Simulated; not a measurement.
# interstitial C in Si: molecular dynamics

Aim: see whether the interstitial stays in its void or moves on. The start is relaxed first. Runs: 170 steps of 1 fs at constant energy, with velocities drawn for 3000 K; 90 steps of 1 fs at constant energy, with velocities drawn for 2100 K. The host cell (diamond) has 16 atoms; the extra atom is the last.

Method: DFT PBE, plane waves, PAW, scalar-relativistic, collinear spin.

### 1 The structure to begin with

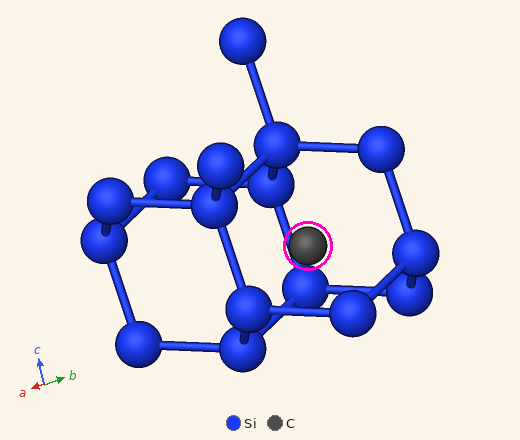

Start, viewed slightly off an axis; silicon blue, carbon dark grey. Each atom of the cell is drawn once, at one copy chosen for all pictures, so bonds across the cell's faces may be missing. Ringed: C17.

Its coordinates follow in the input file.

### 2 Preparing the start

input.yaml

```yaml
accuracy: low
crystal:
  lattice:
    - [0.0, 5.43, 5.43]
    - [5.43, 0.0, 5.43]
    - [5.43, 5.43, 0.0]
  atoms:
    - { symbol: Si, position: [0.0, 0.0, 0.0] }
    - { symbol: Si, position: [0.125, 0.125, 0.125] }
    - { symbol: Si, position: [0.0, 0.0, 0.5] }
    - { symbol: Si, position: [0.125, 0.125, 0.625] }
    - { symbol: Si, position: [0.0, 0.5, 0.0] }
    - { symbol: Si, position: [0.125, 0.625, 0.125] }
    - { symbol: Si, position: [0.0, 0.5, 0.5] }
    - { symbol: Si, position: [0.125, 0.625, 0.625] }
    - { symbol: Si, position: [0.5, 0.0, 0.0] }
    - { symbol: Si, position: [0.625, 0.125, 0.125] }
    - { symbol: Si, position: [0.5, 0.0, 0.5] }
    - { symbol: Si, position: [0.625, 0.125, 0.625] }
    - { symbol: Si, position: [0.5, 0.5, 0.0] }
    - { symbol: Si, position: [0.625, 0.625, 0.125] }
    - { symbol: Si, position: [0.5, 0.5, 0.5] }
    - { symbol: Si, position: [0.625, 0.625, 0.625] }
    - { symbol: C, position: [0.2543214, 0.2377359, 0.7647635], spin: 1.0 }
magnetization:
  spin_polarized: true
basis:
  ecutwfc: 420.0
kpoints:
  mp_grid: { grid: [2, 2, 2] }
hamiltonian:
  xc: pbe
  pseudopotentials: { kind: paw, paw: { folder: soft_1 } }
scf:
  occupations: { method: fermi_dirac, width: 0.05 }
  lower_state_search: "off"
relax:
  f_tol: 0.08
  max_steps: 25
  adjacent_minimum: "off"
output:
  write_density: true
  write_potential: true
  elf: true
  volumetric_format: npy
```

On the command line:

```sh
$ dft run input.yaml --threads 1 --pin off --max-ram 3072MiB --backend cpu --events-out ev --progress --plain --runs-dir out
```

Log, shortened:

```text
Warning: RAYON_NUM_THREADS=1 ignored (pool sized by the plan → 1); use --threads N
[...]
Pseudopotentials: kind: paw
Pseudopotential: Si, paw, valence charge 4, recommended cutoff 420 eV (normal), <dir>
Pseudopotential: C, paw, valence charge 4, recommended cutoff 420 eV (normal), <dir>
Functional definition: PBE
[...]
Crystal: 17 atoms, lattice volume = 320.206 Å³
Basis set: ecut = 420 eV, 6231 PW (Γ), exchange–correlation on 108×108×108 points (8 copies of the dense FFT grid, shifted against one another)
Bands: 52, of which v1, the nominal top of the filled ones, is band 34 counted from 1 (33 counted from 0)
Symmetry: 1 space group operations
Space group: P1 (ITA 1), of the structure as read, at distance tolerance 6.8e-5 Å
Magnetic group: BNS 1.1 (UNI 1), of the structure as read, at distance tolerance 6.8e-5 Å
k-points: 8
[...]
WARN: the starting moments were not kept: the SCF closed with an absolute magnetisation of 2.7e-4 μB, where they sum to 1 μB in size (1 site). That is at most 0.1 of that sum. Measured as dr2_m measures the in/out step, that magnetisation stands 2.7e-9 eV from none, at or under the [...]
relax step   1: F+E_penalty+E_count = -10417.44944665 eV  Δ(F+E_penalty+E_count) = +0.000e0 eV  max|allowed force component| = 5.546e-1 eV/Å  Δτ_max = 0.0000 Å  (15 SCF iters, dr2 threshold 1.00e-4 eV, accepted)
[...]
relax step   4: F+E_penalty+E_count = -10417.71445689 eV  Δ(F+E_penalty+E_count) = -4.270e-2 eV  max|allowed force component| = 2.690e-1 eV/Å  Δτ_max = 0.0983 Å  (7 SCF iters, dr2 threshold 2.97e-5 eV, accepted)
[...]
relax step   5: F+E_penalty+E_count = -10417.81390982 eV  Δ(F+E_penalty+E_count) = -9.945e-2 eV  max|allowed force component| = 6.800e-1 eV/Å  Δτ_max = 0.1727 Å  (9 SCF iters, dr2 threshold 3.63e-5 eV, accepted)
[...]
spin=Collinear: Kerker preconditioning applied to the charge; magnetization (m = ρ↑ − ρ↓) channel mixes plain (no charge-response kernel on spin).
[...]
spin=Collinear: Resta preconditioning applied to the charge; magnetization (m = ρ↑ − ρ↓) channel mixes plain (no charge-response kernel on spin).
```

### 3 The log goes on: start relaxed

The log, continued:

```text
the starting moments were not kept: the SCF closed with an absolute magnetisation of 1.0e-3 μB, where they sum to 1 μB in size (1 site). That is at most 0.1 of that sum. Measured as dr2_m measures the in/out step, that magnetisation stands 1.4e-7 eV from none, at or under the dr2_threshold of 1.0e-4 eV: it is no larger than a step whose dr2_m would equal this threshold.
relax step   6: F+E_penalty+E_count = -10418.10777301 eV  Δ(F+E_penalty+E_count) = -2.939e-1 eV  max|allowed force component| = 9.330e-1 eV/Å  Δτ_max = 0.1983 Å  (9 SCF iters, dr2 threshold 1.00e-4 eV, accepted)
preconditioner: auto → Kerker (q_TF=auto, 2.107 Å⁻¹)  [metal: Δε(μ)=0.103 eV  Ē_g=8.154 eV  σ=0.050 eV  W_gap=0.41  n_scr=58 (ndim 8)  ℏωp=17.1 eV  f_vac=0.000  D(μ)=4.56/eV (n_scr^D=14)]
spin=Collinear: Kerker preconditioning applied to the charge; magnetization (m = ρ↑ − ρ↓) channel mixes plain (no charge-response kernel on spin).
the starting moments were not kept: the SCF closed with an absolute magnetisation of 6.6e-4 μB, where they sum to 1 μB in size (1 site). That is at most 0.1 of that sum. Measured as dr2_m measures the in/out step, that magnetisation stands 4.8e-8 eV from none, at or under the dr2_threshold of 1.0e-4 eV: it is no larger than a step whose dr2_m would equal this threshold.
relax step   7: F+E_penalty+E_count = -10418.37908619 eV  Δ(F+E_penalty+E_count) = -2.713e-1 eV  max|allowed force component| = 1.009e0 eV/Å  Δτ_max = 0.1948 Å  (9 SCF iters, dr2 threshold 1.00e-4 eV, accepted)
preconditioner: auto → Kerker (q_TF=auto, 2.107 Å⁻¹)  [metal: Δε(μ)=0.075 eV  Ē_g=8.169 eV  σ=0.050 eV  W_gap=0.32  n_scr=58 (ndim 8)  ℏωp=17.1 eV  f_vac=0.000  D(μ)=4.75/eV (n_scr^D=26)]
spin=Collinear: Kerker preconditioning applied to the charge; magnetization (m = ρ↑ − ρ↓) channel mixes plain (no charge-response kernel on spin).
the starting moments were not kept: the SCF closed with an absolute magnetisation of 8.9e-4 μB, where they sum to 1 μB in size (1 site). That is at most 0.1 of that sum. Measured as dr2_m measures the in/out step, that magnetisation stands 8.5e-8 eV from none, at or under the dr2_threshold of 1.0e-4 eV: it is no larger than a step whose dr2_m would equal this threshold.
relax step   8: F+E_penalty+E_count = -10418.60654958 eV  Δ(F+E_penalty+E_count) = -2.275e-1 eV  max|allowed force component| = 1.048e0 eV/Å  Δτ_max = 0.1948 Å  (8 SCF iters, dr2 threshold 1.00e-4 eV, accepted)
preconditioner: auto → Resta (q_TF=auto, 2.107 Å⁻¹)  ε∞=5.4  [insulator: Δε(μ)=0.285 eV  Ē_g=8.189 eV  σ=0.050 eV  W_gap=0.89  n_scr=58 (ndim 8)  ℏωp=17.1 eV  f_vac=0.000  D(μ)=0.95/eV (n_scr^D=0)  ε∞_Penn≈5.4]
spin=Collinear: Resta preconditioning applied to the charge; magnetization (m = ρ↑ − ρ↓) channel mixes plain (no charge-response kernel on spin).
the starting moments were not kept: the SCF closed with an absolute magnetisation of 5.2e-4 μB, where they sum to 1 μB in size (1 site). That is at most 0.1 of that sum. Measured as dr2_m measures the in/out step, that magnetisation stands 3.8e-8 eV from none, at or under the dr2_threshold of 1.0e-4 eV: it is no larger than a step whose dr2_m would equal this threshold.
relax step   9: F+E_penalty+E_count = -10418.80052986 eV  Δ(F+E_penalty+E_count) = -1.940e-1 eV  max|allowed force component| = 1.199e0 eV/Å  Δτ_max = 0.2000 Å  (7 SCF iters, dr2 threshold 1.00e-4 eV, accepted)
preconditioner: auto → Resta (q_TF=auto, 2.107 Å⁻¹)  ε∞=5.4  [insulator: Δε(μ)=0.183 eV  Ē_g=8.202 eV  σ=0.050 eV  W_gap=0.69  n_scr=58 (ndim 8)  ℏωp=17.1 eV  f_vac=0.000  D(μ)=1.97/eV (n_scr^D=8)  ε∞_Penn≈5.4]
spin=Collinear: Resta preconditioning applied to the charge; magnetization (m = ρ↑ − ρ↓) channel mixes plain (no charge-response kernel on spin).
preconditioner: auto → Kerker (q_TF=auto, 2.107 Å⁻¹)  [metal: Δε(μ)=0.124 eV  Ē_g=8.191 eV  σ=0.050 eV  W_gap=0.50  n_scr=58 (ndim 8)  ℏωp=17.1 eV  f_vac=0.000  D(μ)=2.95/eV (n_scr^D=14)]
spin=Collinear: Kerker preconditioning applied to the charge; magnetization (m = ρ↑ − ρ↓) channel mixes plain (no charge-response kernel on spin).
the starting moments were not kept: the SCF closed with an absolute magnetisation of 1.0e-3 μB, where they sum to 1 μB in size (1 site). That is at most 0.1 of that sum. Measured as dr2_m measures the in/out step, that magnetisation stands 1.8e-7 eV from none, at or under the dr2_threshold of 1.0e-4 eV: it is no larger than a step whose dr2_m would equal this threshold.
relax step  10: F+E_penalty+E_count = -10418.88366872 eV  Δ(F+E_penalty+E_count) = -8.314e-2 eV  max|allowed force component| = 1.326e0 eV/Å  Δτ_max = 0.1942 Å  (7 SCF iters, dr2 threshold 1.00e-4 eV, accepted)
preconditioner: auto → Resta (q_TF=auto, 2.107 Å⁻¹)  ε∞=5.4  [insulator: Δε(μ)=0.282 eV  Ē_g=8.171 eV  σ=0.050 eV  W_gap=0.69  n_scr=58 (ndim 8)  ℏωp=17.1 eV  f_vac=0.000  D(μ)=3.97/eV (n_scr^D=14)  ε∞_Penn≈5.4]
spin=Collinear: Resta preconditioning applied to the charge; magnetization (m = ρ↑ − ρ↓) channel mixes plain (no charge-response kernel on spin).
the starting moments were not kept: the SCF closed with an absolute magnetisation of 1.6e-3 μB, where they sum to 1 μB in size (1 site). That is at most 0.1 of that sum. Measured as dr2_m measures the in/out step, that magnetisation stands 3.6e-7 eV from none, at or under the dr2_threshold of 1.0e-4 eV: it is no larger than a step whose dr2_m would equal this threshold.
relax step  11: F+E_penalty+E_count = -10419.00288833 eV  Δ(F+E_penalty+E_count) = -1.192e-1 eV  max|allowed force component| = 1.734e-1 eV/Å  Δτ_max = 0.2000 Å  (10 SCF iters, dr2 threshold 1.00e-4 eV, accepted)
preconditioner: auto → Resta (q_TF=auto, 2.107 Å⁻¹)  ε∞=5.4  [insulator: Δε(μ)=0.316 eV  Ē_g=8.169 eV  σ=0.050 eV  W_gap=0.66  n_scr=58 (ndim 8)  ℏωp=17.1 eV  f_vac=0.000  D(μ)=3.77/eV (n_scr^D=14)  ε∞_Penn≈5.4]
spin=Collinear: Resta preconditioning applied to the charge; magnetization (m = ρ↑ − ρ↓) channel mixes plain (no charge-response kernel on spin).
the starting moments were not kept: the SCF closed with an absolute magnetisation of 2.6e-5 μB, where they sum to 1 μB in size (1 site). That is at most 0.1 of that sum. Measured as dr2_m measures the in/out step, that magnetisation stands 9.0e-11 eV from none, at or under the dr2_threshold of 1.0e-7 eV: it is no larger than a step whose dr2_m would equal this threshold.
relax step  12: F+E_penalty+E_count = -10419.01821275 eV  Δ(F+E_penalty+E_count) = -1.532e-2 eV  max|allowed force component| = 2.068e-1 eV/Å  Δτ_max = 0.1119 Å  (12 SCF iters, accepted)
preconditioner: auto → Resta (q_TF=auto, 2.107 Å⁻¹)  ε∞=5.4  [insulator: Δε(μ)=0.264 eV  Ē_g=8.163 eV  σ=0.050 eV  W_gap=0.66  n_scr=58 (ndim 8)  ℏωp=17.1 eV  f_vac=0.000  D(μ)=3.80/eV (n_scr^D=14)  ε∞_Penn≈5.4]
spin=Collinear: Resta preconditioning applied to the charge; magnetization (m = ρ↑ − ρ↓) channel mixes plain (no charge-response kernel on spin).
the starting moments were not kept: the SCF closed with an absolute magnetisation of 1.7e-4 μB, where they sum to 1 μB in size (1 site). That is at most 0.1 of that sum. Measured as dr2_m measures the in/out step, that magnetisation stands 3.8e-9 eV from none, at or under the dr2_threshold of 1.0e-7 eV: it is no larger than a step whose dr2_m would equal this threshold.
relax step  13: F+E_penalty+E_count = -10419.02547277 eV  Δ(F+E_penalty+E_count) = -7.260e-3 eV  max|allowed force component| = 1.272e-1 eV/Å  Δτ_max = 0.0427 Å  (8 SCF iters, accepted)
preconditioner: auto → Resta (q_TF=auto, 2.107 Å⁻¹)  ε∞=5.4  [insulator: Δε(μ)=0.272 eV  Ē_g=8.162 eV  σ=0.050 eV  W_gap=0.68  n_scr=58 (ndim 8)  ℏωp=17.1 eV  f_vac=0.000  D(μ)=3.82/eV (n_scr^D=14)  ε∞_Penn≈5.4]
spin=Collinear: Resta preconditioning applied to the charge; magnetization (m = ρ↑ − ρ↓) channel mixes plain (no charge-response kernel on spin).
the starting moments were not kept: the SCF closed with an absolute magnetisation of 7.1e-5 μB, where they sum to 1 μB in size (1 site). That is at most 0.1 of that sum. Measured as dr2_m measures the in/out step, that magnetisation stands 6.5e-10 eV from none, at or under the dr2_threshold of 1.0e-7 eV: it is no larger than a step whose dr2_m would equal this threshold.
relax step  14: F+E_penalty+E_count = -10419.02678302 eV  Δ(F+E_penalty+E_count) = -1.310e-3 eV  max|allowed force component| = 1.255e-2 eV/Å  Δτ_max = 0.0208 Å  (7 SCF iters, accepted)
NSCF: frozen V_eff on 8 k-points
the band table was solved once a step of the walk had ended and its energy, with any forces and stress, was formed, with the checks that follow a solve (5455 applications of the Hamiltonian). They found nothing against the state; the energy, forces and stress were not computed again (output.eigenvalues in the input reference)
Magnetization: 0.0001 μB (34.0000 up, 34.0000 down)
Absolute magnetization: 0.0001 μB (∫|ρ↑−ρ↓|, with the PAW one-centre terms)
Spin contamination: 0.0000 ħ² per cell (⟨S²⟩ above its minimum at these occupations)
Per-site moments (μB) at R_I (Å): [(1.2960400610945576e-6, 0.9501353336941643), (5.024952193533562e-7, 0.7539642367404591), (4.2500332278204317e-7, 0.9682510312863729), (-1.2549486787755393e-8, 0.9669206662906127), (1.25151707390401e-6, 0.9501544203308209), (6.492784038621726e-8, 0.9652200591818844), (1.7716517738830266e-7, 0.9659648119146779), (1.0412934191374353e-7, 0.9671610627098242), (1.0937393869343417e-7, 0.7268134116433369), (1.4727909448496444e-6, 0.9404814236053866), (1.298193818582364e-6, 0.9500932535368064), (4.885089780444543e-7, 0.7539617766483191), (4.7035225136076694e-7, 0.96326432038247), (2.9249202998974236e-6, 0.9410605123058229), (1.2389137193927508e-6, 0.9500960757697937), (5.01622835573727e-8, 0.9651575433196717), (1.6310455144155273e-5, 0.7268134116433369)]
Free energy (F): -10419.026783 eV
Harris-Foulkes:  -10419.026783 eV  (|F-HF|=4.49e-10)
Internal energy: -10418.997151 eV  (E = F + TS)
E sigma→0 (E₀):  -10419.011967 eV
Entropy (-TS):   -0.029632 eV (-1.743 meV/atom)
Fermi energy:    6.876910 eV
[...]
--- Per-component energies (eV) ---
  E_band       = 87.471593
  E_kinetic    = 746.809925
  E_local      = -558.341350  (includes V_loc(G=0)·N_el)
  E_nonlocal   = 389.806552
  E_hartree    = 183.696294
  E_xc         = -952.357380
  E_vxc        = -824.588434  (∫ρ·V_xc dr)
  E_paw        = -8285.675358  (= ΣΔE_a)
  E_vpaw       = -33.608455  (= ΣTr[D̂ρ^β])
  E_aug_tail   = 0.000617  (compensation charges beyond the density's cutoff)
  E_ewald      = -1942.936451
  E_smearing   = -0.029632  (= −TS)
  E_closure    = 0.000000  (closes the sum)
  Σ components = -10419.026783   (vs F -10419.026783, Δ=0.00e0)
--- Forces (eV/Å), atoms counted from 1 ---
  atom   1  Si     0.00107643     0.00010486    -0.00761597
  atom   2  Si    -0.00400685     0.00289878    -0.00775013
  atom   3  Si     0.00514776    -0.00771219     0.00591545
  atom   4  Si     0.01074826     0.01032477     0.01082767
  atom   5  Si    -0.00186485    -0.00182597    -0.00101769
  atom   6  Si    -0.01254873     0.00074693     0.00475457
  atom   7  Si     0.00192671    -0.00715547     0.00412059
  atom   8  Si     0.00000176     0.00272456     0.00057550
  atom   9  Si    -0.00323246    -0.00444613    -0.00427965
  atom  10  Si     0.00236299    -0.00258924     0.00295159
  atom  11  Si    -0.00471696     0.00100000     0.00195136
  atom  12  Si    -0.00663650     0.00312738    -0.00484829
  atom  13  Si     0.00110054     0.00204319     0.00083338
  atom  14  Si     0.00353974    -0.00130683     0.00502999
  atom  15  Si    -0.00127861    -0.00149150    -0.00361517
  atom  16  Si     0.00408363    -0.00170191    -0.01172523
  atom  17  C      0.00429761     0.00526308     0.00389080
  max |Σ_I F_I| component: 4.34e-6 eV/Å
--- Band table (eV; the first three rows and the last of 16) ---
  k-point 0 ↑: bands = ["-6.5340", "-4.8733", "-3.3833", "-3.3630", "-3.3385", "-2.4828", "-1.9476", "-1.7325", "-1.5156", "-1.4538", "-1.4477", "-1.0116", "-0.7602", "-0.6925", "-0.4664", "2.2842", "2.6022", "3.2010", "3.2242", "3.5988", "3.6210", "3.6684", "4.2292", "4.5351", "5.0278", "5.0411", "5.1485", "5.2524", "5.2634", "5.3785", "5.6053", "5.9997", "6.2867", "6.3013", "6.5324", "6.6400", "7.1108", "7.2370", "7.4718", "7.6560", "7.6897", "7.7649", "8.2641", "8.7526", "8.8607", "8.9104", "9.3361", "9.3769", "9.3926", "9.7028", "9.7037", "9.7520"]
  k-point 1 ↑: bands = ["-6.3466", "-4.8760", "-4.2474", "-3.1205", "-3.0271", "-2.9141", "-2.8606", "-2.8061", "-1.0486", "-0.8164", "-0.1364", "-0.0568", "0.1078", "0.1945", "0.7486", "1.8749", "2.2369", "2.4206", "2.6598", "2.7510", "2.8295", "2.8626", "3.5845", "3.7487", "4.0440", "4.0959", "4.2119", "4.4133", "4.7584", "5.1959", "5.3887", "5.5626", "5.7749", "6.8369", "7.3362", "7.5153", "7.8241", "7.9690", "8.0068", "8.0766", "8.4073", "8.8845", "9.5565", "9.6748", "10.0302", "10.2970", "10.5312", "10.7309", "10.8332", "11.0246", "11.0354", "11.3577"]
  k-point 2 ↑: bands = ["-6.3568", "-4.9056", "-4.0718", "-3.1718", "-3.0838", "-2.9605", "-2.8957", "-2.7678", "-1.2548", "-0.5613", "-0.3668", "-0.0864", "-0.0462", "0.0775", "1.5295", "1.9360", "2.3426", "2.5899", "2.6985", "2.8017", "2.8500", "2.9130", "3.1354", "3.7235", "4.0178", "4.0190", "4.2168", "4.3263", "4.4012", "5.0634", "5.5133", "5.5437", "5.7333", "6.8170", "7.3093", "7.5411", "7.7586", "7.9110", "7.9658", "8.1667", "8.3501", "9.4357", "9.4452", "9.8194", "9.8367", "10.2816", "10.6310", "10.7292", "10.8199", "10.9593", "10.9647", "11.5646"]
  k-point 7 ↓: bands = ["-6.3579", "-4.8954", "-4.0879", "-3.1618", "-3.0830", "-2.9680", "-2.8966", "-2.7683", "-1.2360", "-0.5626", "-0.3621", "-0.0963", "-0.0533", "0.0764", "1.5153", "1.9479", "2.3395", "2.5893", "2.7514", "2.7943", "2.8646", "2.9162", "3.0546", "3.6941", "4.0379", "4.0517", "4.2075", "4.3247", "4.4244", "5.0620", "5.5229", "5.5586", "5.7054", "6.7927", "7.3246", "7.5492", "7.7642", "7.9026", "8.0009", "8.1507", "8.3553", "9.4128", "9.4556", "9.8156", "9.8392", "10.2721", "10.6503", "10.7422", "10.8055", "10.9262", "10.9573", "11.5479"]
--- Relaxed structure (14 steps of the walk, 14 accepted, 0 SCFs on fresh bases) ---
  F+E_penalty+E_count = -10419.02678302 eV   max|allowed force component| = 1.255e-2 eV/Å
  atoms:
    - { symbol: Si, position: [-0.006332995215777461, 0.014265446158547452, -0.022331945931311978] }
    - { symbol: Si, position: [0.12668900202904687, 0.14795927277180665, 0.07885855358720076] }
    - { symbol: Si, position: [-0.02766987337615768, 0.027343031858525595, 0.47291230685793695] }
    - { symbol: Si, position: [0.10362322230431248, 0.13890910803195727, 0.6042362510979558] }
    - { symbol: Si, position: [-0.004227657296256182, 0.5158275639491383, -0.02194398576333781] }
    - { symbol: Si, position: [0.10781440811050713, 0.6409275811008753, 0.11438530275047609] }
    - { symbol: Si, position: [-0.01286082542353667, 0.5127853863373779, 0.487867117910562] }
    - { symbol: Si, position: [0.10389454056708702, 0.6532658616010266, 0.6045617597775401] }
    - { symbol: Si, position: [0.5676603230024433, -0.07074354898478913, 0.06800777616755788] }
    - { symbol: Si, position: [0.6297574754076847, 0.15059543172542744, 0.1303549055626707] }
    - { symbol: Si, position: [0.4770644982888116, 0.01415656193958395, 0.4942299026456167] }
    - { symbol: Si, position: [0.5783097403772541, 0.1479612940260044, 0.6271084697613516] }
    - { symbol: Si, position: [0.48089604334982733, 0.5189311625821957, -0.01830470139621093] }
    - { symbol: Si, position: [0.6332321262946488, 0.5813559587689454, 0.13391174761005942] }
    - { symbol: Si, position: [0.4774001560942408, 0.5158427687850827, 0.4964284366229553] }
    - { symbol: Si, position: [0.6136849795365021, 0.6408178306577396, 0.608640230854841] }
    - { symbol: C, position: [0.4053862359493623, 0.0875351886905551, 0.9058413718841372] }
```

Wall time 4.7 min (1 thread of Arm Neoverse V2, shared host); peak memory 0.68 GiB.

Relaxation path:

```csv
step,energy from step 1 (eV/cell),largest force component (eV/Å)
1,0.0000,0.5546
2,-0.1165,0.3674
3,-0.2223,0.2602
4,-0.2650,0.2690
5,-0.3645,0.6800
6,-0.6583,0.9330
7,-0.9296,1.0088
8,-1.1571,1.0479
9,-1.3511,1.1990
10,-1.4342,1.3260
11,-1.5534,0.1734
12,-1.5688,0.2068
13,-1.5760,0.1272
14,-1.5773,0.0125
```

Step 1 is the start.

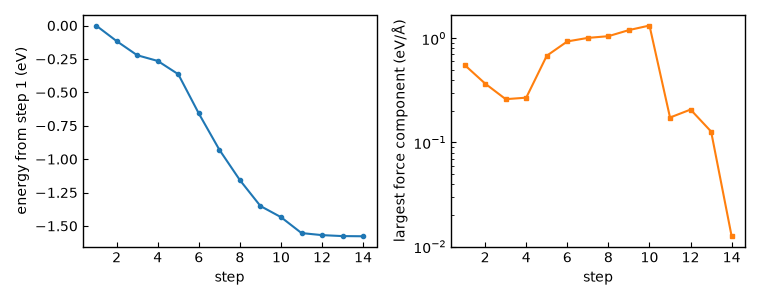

How energy and force went from step to step.

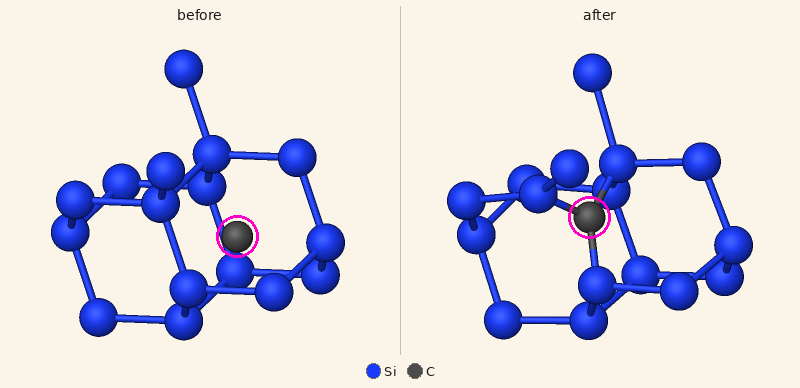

Before and after, at one scale. Each atom of the cell is drawn once, at one copy chosen for all pictures, so bonds across the cell's faces may be missing.

The atom that moved most is C17, by 1.59 Å.

(Part 1 of 3 ends here.)
